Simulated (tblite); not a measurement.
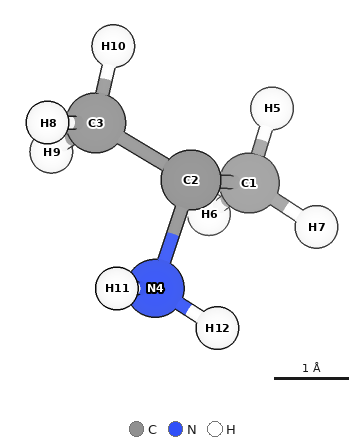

Figure 1. The input geometry (ball-and-stick view, seen at a tilt; atoms are numbered from 1 in the order of the input).

**Run report: C3H8N (charge −1), frequency calculation**

C3H8N, charge −1, SMILES C[C-](C)N, computed with GFN2-xTB harmonic vibrations, gas phase (tblite 0.8.0).

### Input
```
{"job": {"kind": "ir", "xc": "GFN2-xTB", "basis": "xTB"}, "charge": -1, "multiplicity": 1}
C     -0.636369     1.155999     0.360382
C     -0.035021     0.013937    -0.481195
C      1.314893    -0.343377     0.170653
N     -0.944277    -1.212680    -0.142182
H     -0.008629     2.051625     0.271224
H     -0.744145     0.937794     1.445666
H     -1.635771     1.422933    -0.008659
H      1.770000    -1.206511    -0.333088
H      1.266345    -0.594036     1.253160
H      2.011916     0.497616     0.064531
H     -0.571707    -1.985226    -0.700367
H     -1.852838    -0.997406    -0.560804
```

The first line tells a small driver script what to run in tblite; the rest is the geometry in Å.

Run on 1 CPU thread, shared host.

Launched with:
```bash
OMP_NUM_THREADS=1 python <driver script> task.json out
```

### What the program printed
```
mode    cm-1     km/mol
  1     149.6     37.86
  2     215.6      4.90
  3     225.2      1.14
  4     362.0      4.31
  5     367.7      0.74
  6     410.8     23.16
  7     766.7     25.25
  8     878.6     40.35
  9     907.9      0.14
 10     942.0      6.66
 11     964.6      0.23
 12    1006.1     30.76
 13    1107.2     54.01
 14    1139.3      6.53
 15    1185.4     26.94
 16    1368.5     58.35
 17    1392.5     30.84
 18    1521.0      1.93
 19    1526.6     13.79
 20    1532.1      6.26
 21    1538.7     19.17
 22    1609.4      6.65
 23    2636.8     45.07
 24    2663.4    632.85
 25    2874.1    191.67
 26    2885.6    233.33
 27    2898.2    143.39
 28    2911.9    212.93
 29    3258.3     89.18
 30    3277.4    151.86
ZPE 266.308  H(298)-E 284.405  G(298)-E 192.947 kJ/mol  S 306.75 J/(mol K)
```

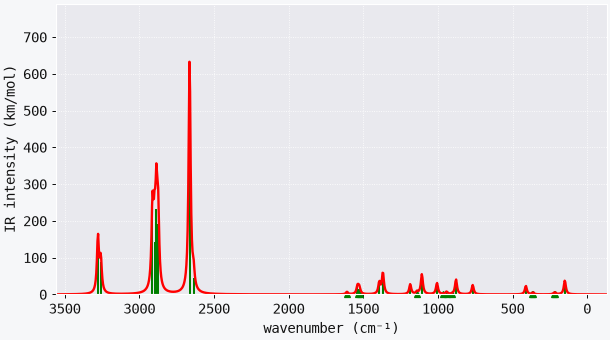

Figure 2. Harmonic infrared spectrum, unscaled: sticks (degenerate modes added up, dark ones marked on the axis) with a Lorentzian envelope of 16 cm⁻¹ full width, scaled to the tallest stick. 30 modes from 150 to 3277 cm⁻¹, none imaginary. The strongest line is at 2663 cm⁻¹ (633 km/mol).

### Key numbers

| quantity | value |
| --- | --- |
| outcome | converged |
| total energy | −367.1239 eV |
| zero-point energy | 63.6490 kcal/mol |
| peak memory | 0.32 GiB |

Cost: the GFN2-xTB harmonic vibrations run behind this (12 atoms in its input) needed 0.18 s on one thread of Intel Xeon Platinum 8488C. The machine was shared with other jobs, which can slow a run.
